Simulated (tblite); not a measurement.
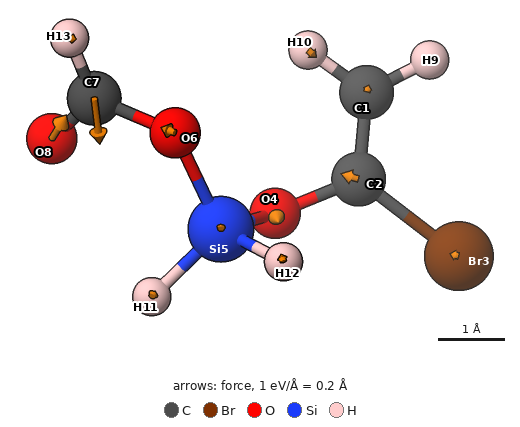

Starting geometry of C3H5BrO3Si with the computed forces as orange arrows. The picture is a ball-and-stick view, seen at a tilt.

The calculation used GFN2-xTB geometry optimisation, gas phase (tblite 0.8.0). 

Question: Is this structure relaxed? If not, where do the atoms go?

Answer: It isn't relaxed: the largest force vector, on C7, is 4.24 eV/Å. The final displacements have little in common with the starting forces (cosine between the two patterns 0.25). The largest move after the best rigid fit is that of O8, 1.97 Å. By element the largest moves are O 1.97 Å, H 1.53 Å, Br 1.13 Å, C 0.87 Å, Si 0.53 Å. Among the contacts that change: Br3–Si5 4.073 → 3.203 Å, O4–Si5 1.723 → 1.627 Å, Si5–O6 1.745 → 1.654 Å, O6–C7 1.387 → 1.307 Å. Bond angles that change, for instance: O4–Si5–O6 113.5° → 95.7°, H11–Si5–H12 106.6° → 115.6°, O6–C7–H13 120.0° → 111.1°. Among other motions, groups turn about O4–Si5 by about 100°, Si5–O6 by about 100°, C2–O4 by about 100°. Over 221 geometry steps the energy falls by 107.1 kJ/mol. The run took 2.8 s on 1 thread of Arm Neoverse N1 (shared host).
